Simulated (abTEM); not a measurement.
# BaLiF₃ seen along [110] in a scanning transmission electron microscope

BaLiF₃, cubic, space group Pm3̄m (No. 221), a = 4.030 Å. Multislice simulation (abTEM) with 100 keV electrons focused to a probe of 18 mrad half-angle, through 46 Å of crystal along [110], averaged over 2 snapshots of vibrating atoms. The potential is that of free atoms plus the change by bonding from a density by PBE in GPAW (a 550 eV cutoff and 5 × 5 × 5 k-points). The annular bright-field detector collects from 9 to 18 mrad. Columns that are equal by symmetry are averaged. Symbols in the lower left quarter mark the atom columns.

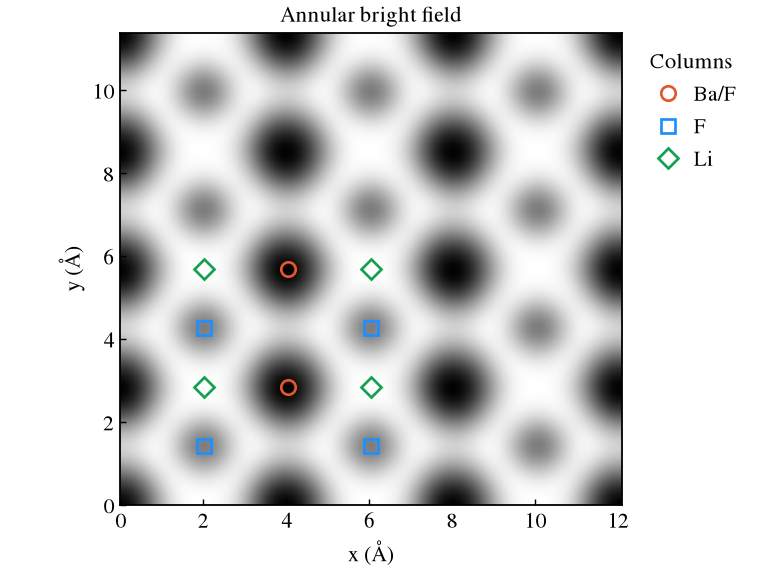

In the annular bright field atoms are dark: the Ba/F column lies about 39 % under the open gap and F about 19 %. Li hardly shows in this way. In the length of one repeat the Ba/F column holds two atoms and the Li column one.

Whether BaLiF₃ takes this structure at room conditions isn't tested here.

The run (abTEM, STEM image, BaLiF3) took 12 s on 1 thread of Intel Xeon Platinum 8559C (Emerald Rapids), shared host.
